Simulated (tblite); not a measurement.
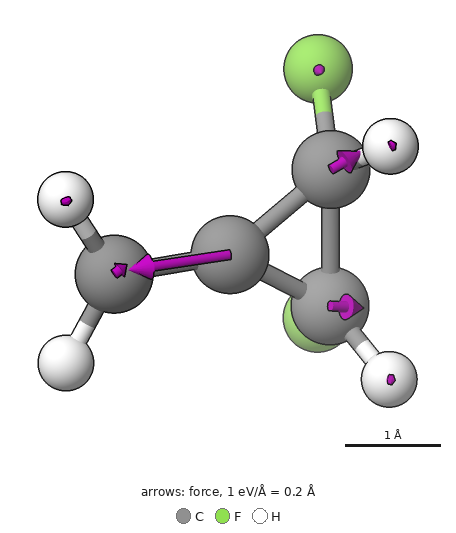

Starting geometry of C4H4F2 with the computed forces as purple arrows. A ball-and-stick model, seen at a tilt.

Theory: GFN2-xTB geometry optimisation, gas phase in tblite 0.8.0. 

### Is this structure relaxed? If not, where do the atoms go?

It isn't relaxed: the largest force vector, on a C atom, is 5.80 eV/Å. The final displacements follow the starting forces only in part (cosine between the two patterns 0.34). After 31 geometry steps the energy has fallen by 0.265 eV. An H atom moves most after the best rigid fit: 0.13 Å. Largest moves by element: H 0.13 Å, C 0.08 Å, F 0.05 Å. Near-neighbour distances that change, for instance: C–C 1.397 → 1.470 Å, C–C 1.550 → 1.520 Å, C–C 1.331 → 1.309 Å, C–F 1.375 → 1.361 Å. Bond angles that change, for instance: C–C–C 67.3° → 62.3°, F–C–C 117.4° → 120.1°, C–C–C 145.8° → 148.5°.

Timing: the GFN2-xTB geometry optimisation behind this (10 atoms in its input) needed 0.11 s (wall time) on one thread of Arm Neoverse V1, with a peak memory of 0.18 GiB. The host was shared with other jobs.
